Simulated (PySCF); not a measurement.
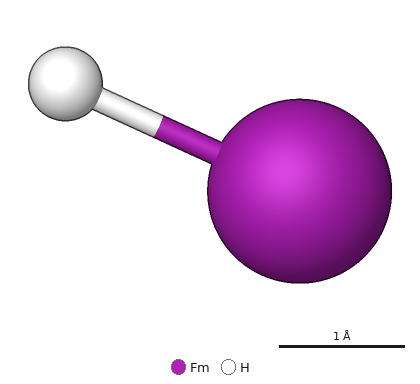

A diatomic species, drawn at its PBE0/cc-pVDZ-DK/X2C (UKS) bond length. The species is neutral and a spin quartet. Singly occupied orbitals: σ↑↑ φ↑. Program: PySCF 2.14.0; spin-free X2C-1e, Gaussian nucleus.

Give the equilibrium distance, the harmonic wavenumber and the dissociation energy to ground-configuration atoms with HF/cc-pVDZ-DK/X2C (UHF); PBE0/cc-pVDZ-DK/X2C (UKS); SCS-MP2/cc-pVDZ-DK/X2C (UHF).

The species is FmH.

```
                       level  r_e (Å)  ω_e (cm⁻¹)  D_e (eV)
     HF/cc-pVDZ-DK/X2C (UHF)    2.151        1197      0.86
   PBE0/cc-pVDZ-DK/X2C (UKS)    2.076        1202      1.28
SCS-MP2/cc-pVDZ-DK/X2C (UHF)    2.071        1242      0.82
```
